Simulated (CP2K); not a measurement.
# AlClF2 (SMILES [F][Al]([F])[Cl]): SOS-MP2/6-311G(d,p) (density fitting, minimax 0, ngrids 5, quadrature points 8)

Aim: the vertical singlet–triplet gap of AlClF2 at SOS-MP2/6-311G** (density fitting, minimax 0, ngrids 5, quadrature points 8), from 2 runs. 

The results are computed with CP2K 2026.2.

1 further run of the same task is left out (set aside as unsound or not needed). Runs told in other sessions of the task aren't counted.

## (1) The structure to begin with

AlClF2 has 4 atoms, charge 0, and is taken as a singlet. SMILES: `[F][Al]([F])[Cl]`. The shape is that of a PBE0-D4/def2-TZVP optimisation.

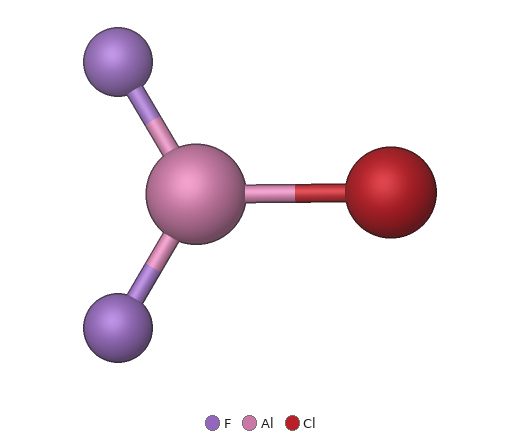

The structure, seen from a chosen angle (fluorine purple, aluminium pink, chlorine red).

## (2) The energy at SOS-MP2/6-311G(d,p) (density fitting, minimax 0, ngrids 5, quadrature points 8)

Contents of run.inp:

```
&GLOBAL
 PROJECT run
 RUN_TYPE ENERGY
 PRINT_LEVEL MEDIUM
&END GLOBAL

&FORCE_EVAL
 METHOD Quickstep
 &DFT
  BASIS_SET_FILE_NAME ./6_311gss.basis
  POTENTIAL_FILE_NAME POTENTIAL
  AUTO_BASIS RI_AUX MEDIUM
  SORT_BASIS EXP
  &QS
   METHOD GAPW
   EPS_DEFAULT 1.0E-10
  &END QS
  # real-space grids
  &MGRID
   CUTOFF 220
   REL_CUTOFF 60
   NGRIDS 5
  &END MGRID
  # isolated system
  &POISSON
   PERIODIC NONE
   POISSON_SOLVER WAVELET
  &END POISSON
  &SCF
   SCF_GUESS ATOMIC
   EPS_SCF 1.0E-07
   MAX_SCF 150
   ADDED_MOS 3
   &DIAGONALIZATION
    ALGORITHM STANDARD
   &END DIAGONALIZATION
   &MIXING
    METHOD DIRECT_P_MIXING
    ALPHA 0.4
   &END MIXING
  &END SCF
  # functional
  &XC
   &XC_FUNCTIONAL NONE
   &END XC_FUNCTIONAL
   # exact exchange
   &HF
    FRACTION 1
    &SCREENING
     EPS_SCHWARZ 1.0E-09
    &END SCREENING
    &MEMORY
     MAX_MEMORY 1050
    &END MEMORY
   &END HF
   &WF_CORRELATION
    &RI_SOS_MP2
     QUADRATURE_POINTS 8
    &END RI_SOS_MP2
    SCALE_S 1.3
    MEMORY 900
    &INTEGRALS
     ERI_METHOD OS
    &END INTEGRALS
    &LOW_SCALING
    &END LOW_SCALING
   &END WF_CORRELATION
  &END XC
  &PRINT
   &MOMENTS
    PERIODIC F
    REFERENCE COM
    MAX_MOMENT 1
   &END MOMENTS
   &MO ON
    ENERGIES T
    OCCUPATION_NUMBERS T
    NDIGITS 6
    &EACH
     QS_SCF 0
    &END EACH
    ADD_LAST NUMERIC
   &END MO
   &HIRSHFELD OFF
   &END HIRSHFELD
  &END PRINT
 &END DFT
 &SUBSYS
  &CELL
   ABC 9.6 9.6 9.6
   PERIODIC NONE
  &END CELL
  &COORD
   SCALED T
   F    0.62172812   0.61013177   0.61396875
   Al   0.52506979   0.52966198   0.49979479
   F    0.54634167   0.36267552   0.47706250
   Cl   0.37827188   0.63732448   0.38603125
  &END COORD
  &KIND F
   BASIS_SET 6-311Gss
   POTENTIAL ALL
  &END KIND
  &KIND Al
   BASIS_SET 6-311Gss
   POTENTIAL ALL
  &END KIND
  &KIND Cl
   BASIS_SET 6-311Gss
   POTENTIAL ALL
  &END KIND
 &END SUBSYS
&END FORCE_EVAL
```

Started as:

```bash
$ OMP_NUM_THREADS=1 cp2k.psmp -i run.inp > run.out 2>&1
```

Log:

```text
CP2K| version string:                                       CP2K version 2026.2
 CP2K| Input file name                                                   run.inp

 GLOBAL| Basis set file name                                    ./6_311gss.basis
 GLOBAL| Potential file name                                           POTENTIAL
 GLOBAL| Coordinate file name                                      __STD_INPUT__
 GLOBAL| Method name                                                        CP2K
 GLOBAL| Project name                                                        run
 GLOBAL| Run type                                                         ENERGY
 GLOBAL| FFT library                                                       FFTW3
 GLOBAL| Diagonalization library                                       ScaLAPACK
 GLOBAL| Global print level                                               MEDIUM
 GLOBAL| Total number of message passing processes                             1
 GLOBAL| Number of threads for this process                                    1
 GLOBAL| CPU model name                          Intel(R) Xeon(R) Platinum 8488C

 CELL| Volume [angstrom^3]:                                           884.736000
 CELL| Vector a [angstrom]:       9.600     0.000     0.000   |a| =     9.600000
 CELL| Vector b [angstrom]:       0.000     9.600     0.000   |b| =     9.600000
 CELL| Vector c [angstrom]:       0.000     0.000     9.600   |c| =     9.600000
 CELL| Angle (b,c), alpha [degree]:                                    90.000000
 CELL| Angle (a,c), beta  [degree]:                                    90.000000
 CELL| Angle (a,b), gamma [degree]:                                    90.000000
 CELL| Numerically orthorhombic:                                             YES
 CELL| Periodicity                                                          NONE

 GENERATE|  Preliminary Number of Bonds generated:                             0
 GENERATE|  Achieved consistency in connectivity generation.

 DFT| Spin restricted Kohn-Sham (RKS) calculation                            RKS
 DFT| Multiplicity                                                             1
 DFT| Number of spin states                                                    1
 DFT| Charge                                                                   0
 DFT| Self-interaction correction (SIC)                                       NO
 DFT| Cutoffs: density                                              1.000000E-10
 DFT|          gradient                                             1.000000E-10
 DFT|          tau                                                  1.000000E-10
 DFT|          cutoff_smoothing_range                               0.000000E+00
 DFT| XC density smoothing                                                  NONE
 DFT| XC derivatives                                                          PW

 FUNCTIONAL| NO EXCHANGE-CORRELATION FUNCTIONAL USED.

 QS| Method:                                                                GAPW
 QS| Density plane wave grid type                        NON-SPHERICAL FULLSPACE
 QS| Number of grid levels:                                                    5
 QS| Density cutoff [a.u.]:                                                110.0
 QS| Multi grid cutoff [a.u.]: 1) grid level                               110.0
 QS|                           2) grid level                                36.7
 QS|                           3) grid level                                12.2
 QS|                           4) grid level                                 4.1
 QS|                           5) grid level                                 1.4
 QS| Grid level progression factor:                                          3.0
 QS| Relative density cutoff [a.u.]:                                        30.0
 QS| Interaction thresholds: eps_pgf_orb:                                1.0E-05
 QS|                         eps_filter_matrix:                          0.0E+00
 QS|                         eps_core_charge:                            1.0E-12
 QS|                         eps_rho_gspace:                             1.0E-10
 QS|                         eps_rho_rspace:                             1.0E-10
 QS|                         eps_gvg_rspace:                             1.0E-05
 QS|                         eps_ppl:                                    1.0E-02
 QS|                         eps_ppnl:                                   1.0E-07
 QS| GAPW|      One center basis from orbital basis primitives
 QS| GAPW|                   eps_fit:                                    1.0E-04
 QS| GAPW|                   eps_iso:                                    1.0E-12
 QS| GAPW|                   eps_svd:                                    1.0E-08
 QS| GAPW|                   eps_cpc:                                    1.0E-10
 QS| GAPW|   atom-r-grid: quadrature:                                     GC_LOG
 QS| GAPW|      atom-s-grid:  max l :                                          4
 QS| GAPW|      max_l_rho0 :                                                   2

 ATOMIC KIND INFORMATION

  1. Atomic kind: F                                     Number of atoms:       2

     Orbital Basis Set                                                  6-311Gss

       Number of orbital shell sets:                                           5
       Number of orbital shells:                                               8
       Number of primitive Cartesian functions:                               12
[... 208 lines left out ...]
  Step     Update method      Time    Convergence         Total energy    Change
[... 19 lines left out ...]
  *** SCF run converged in    16 steps ***
[... 10 lines left out ...]
  Core Hamiltonian energy:                                   -407.85446842924392
  Hartree energy:                                              78.17289469865034
  Exchange-correlation energy:                                  0.00000000000000
  Hartree-Fock Exchange energy:                               -66.13770233737203
[... 4 lines left out ...]
  Total energy:                                              -900.58485488404756
[... 29 lines left out ...]
  Dipoles are based on the traditional operator.
  Dipole moment [Debye]
[... 17 lines left out ...]
  GREENX MINIMAX_INFO| Frequency grid (scaled):      Weights           Abscissas
[... 5 lines left out ...]
  GREENX MINIMAX_INFO| Time grid (scaled):           Weights           Abscissas
[... 6 lines left out ...]
  MINIMAX_INFO| Minimax params (time grid, scaled):  Weights           Abscissas
[... 11 lines left out ...]
  RPA_LOW_SCALING_INFO| Info for time point   1
     Execution time (s):                                                     0.7
     Occupancy of D occ:                                      7.7E+03 / 100.000%
     Occupancy of D virt:                                     7.7E+03 / 100.000%
     Occupancy of 3c ints:                                    3.7E+06 /  97.163%
     Occupancy of M occ:                                      3.9E+06 / 100.000%
     Occupancy of M virt:                                     3.9E+06 / 100.000%

  RPA_LOW_SCALING_INFO| Info for time point   2
     Execution time (s):                                                     0.7
     Occupancy of D occ:                                      7.7E+03 / 100.000%
     Occupancy of D virt:                                     7.7E+03 / 100.000%
     Occupancy of 3c ints:                                    3.7E+06 /  97.163%
     Occupancy of M occ:                                      3.9E+06 / 100.000%
     Occupancy of M virt:                                     3.9E+06 / 100.000%

  RPA_LOW_SCALING_INFO| Info for time point   3
     Execution time (s):                                                     0.7
     Occupancy of D occ:                                      7.7E+03 / 100.000%
     Occupancy of D virt:                                     7.7E+03 / 100.000%
     Occupancy of 3c ints:                                    3.7E+06 /  97.163%
     Occupancy of M occ:                                      3.9E+06 / 100.000%
     Occupancy of M virt:                                     3.9E+06 / 100.000%

  RPA_LOW_SCALING_INFO| Info for time point   4
     Execution time (s):                                                     0.7
     Occupancy of D occ:                                      7.7E+03 / 100.000%
     Occupancy of D virt:                                     7.7E+03 / 100.000%
     Occupancy of 3c ints:                                    3.7E+06 /  97.163%
     Occupancy of M occ:                                      3.9E+06 / 100.000%
     Occupancy of M virt:                                     3.9E+06 / 100.000%

  RPA_LOW_SCALING_INFO| Info for time point   5
     Execution time (s):                                                     0.7
     Occupancy of D occ:                                      7.7E+03 / 100.000%
     Occupancy of D virt:                                     7.7E+03 / 100.000%
     Occupancy of 3c ints:                                    3.7E+06 /  97.163%
     Occupancy of M occ:                                      3.9E+06 / 100.000%
     Occupancy of M virt:                                     3.9E+06 / 100.000%

  RPA_LOW_SCALING_INFO| Info for time point   6
     Execution time (s):                                                     0.7
     Occupancy of D occ:                                      7.7E+03 / 100.000%
     Occupancy of D virt:                                     7.7E+03 / 100.000%
     Occupancy of 3c ints:                                    3.7E+06 /  97.163%
     Occupancy of M occ:                                      3.9E+06 / 100.000%
     Occupancy of M virt:                                     3.9E+06 / 100.000%

  RPA_LOW_SCALING_INFO| Info for time point   7
     Execution time (s):                                                     0.7
     Occupancy of D occ:                                      7.7E+03 / 100.000%
     Occupancy of D virt:                                     7.7E+03 / 100.000%
     Occupancy of 3c ints:                                    3.7E+06 /  97.163%
     Occupancy of M occ:                                      3.9E+06 / 100.000%
     Occupancy of M virt:                                     3.9E+06 / 100.000%

  RPA_LOW_SCALING_INFO| Info for time point   8
     Execution time (s):                                                     0.7
     Occupancy of D occ:                                      7.7E+03 / 100.000%
     Occupancy of D virt:                                     7.7E+03 / 100.000%
     Occupancy of 3c ints:                                    3.7E+06 /  97.163%
     Occupancy of M occ:                                      3.9E+06 / 100.000%
     Occupancy of M virt:                                     3.9E+06 / 100.000%

  Total MP2 Time=                                                       6.616333
  MP2 Energy SO component (singlet) =                          -0.58613893522116
  Scaling factor SO                 =                           1.30000000000000
  Second order perturbation energy  =                          -0.76198061578751

 ENERGY| Total FORCE_EVAL ( QS ) energy [hartree]           -901.346835499835038

 MEMORY| Estimated peak process memory [MiB]                                 630

 -------------------------------------------------------------------------------
 ----                             MULTIGRID INFO                            ----
 -------------------------------------------------------------------------------
 count for grid        1:         311570          cutoff [a.u.]          110.00
 count for grid        2:          12972          cutoff [a.u.]           36.67
 count for grid        3:           6851          cutoff [a.u.]           12.22
 count for grid        4:            934          cutoff [a.u.]            4.07
 count for grid        5:             25          cutoff [a.u.]            1.36
 total gridlevel count  :         332352

 -------------------------------------------------------------------------------
 -                                                                             -
 -                                T I M I N G                                  -
 -                                                                             -
 -------------------------------------------------------------------------------
 SUBROUTINE                       CALLS  ASD         SELF TIME        TOTAL TIME
                                MAXIMUM       AVERAGE  MAXIMUM  AVERAGE  MAXIMUM
 CP2K                                 1  1.0    0.011    0.011   33.240   33.240
 qs_energies                          1  2.0    0.000    0.000   32.990   32.990
 scf_env_do_scf                       1  3.0    0.000    0.000   26.260   26.260
 scf_env_do_scf_inner_loop           16  4.0    0.001    0.001   26.260   26.260
 qs_ks_update_qs_env                 16  5.0    0.000    0.000   25.299   25.299
 rebuild_ks_matrix                   16  6.0    0.000    0.000   25.298   25.298
 qs_ks_build_kohn_sham_matrix        16  7.0    0.003    0.003   25.298   25.298
 hfx_ks_matrix                       16  8.0    0.000    0.000   21.611   21.611
 integrate_four_center               16  9.0    0.004    0.004   21.610   21.610
 integrate_four_center_main          16 10.0    0.002    0.002   19.203   19.203
 integrate_four_center_bin           16 11.0   19.201   19.201   19.201   19.201
 mp2_main                             1  3.0    0.000    0.000    6.619    6.619
 mp2_gpw_main                         1  4.0    0.000    0.000    6.616    6.616
 rpa_ri_compute_en                    1  5.0    0.000    0.000    5.930    5.930
 rpa_num_int                          1  6.0    0.000    0.000    5.929    5.929
 -------------------------------------------------------------------------------

 -------------------------------------------------------------------------------
```

It took 34 s on 1 thread of Intel Xeon Platinum 8488C (Sapphire Rapids), shared host; peak memory 0.61 GiB.

(Continued in part 2 of 2.)
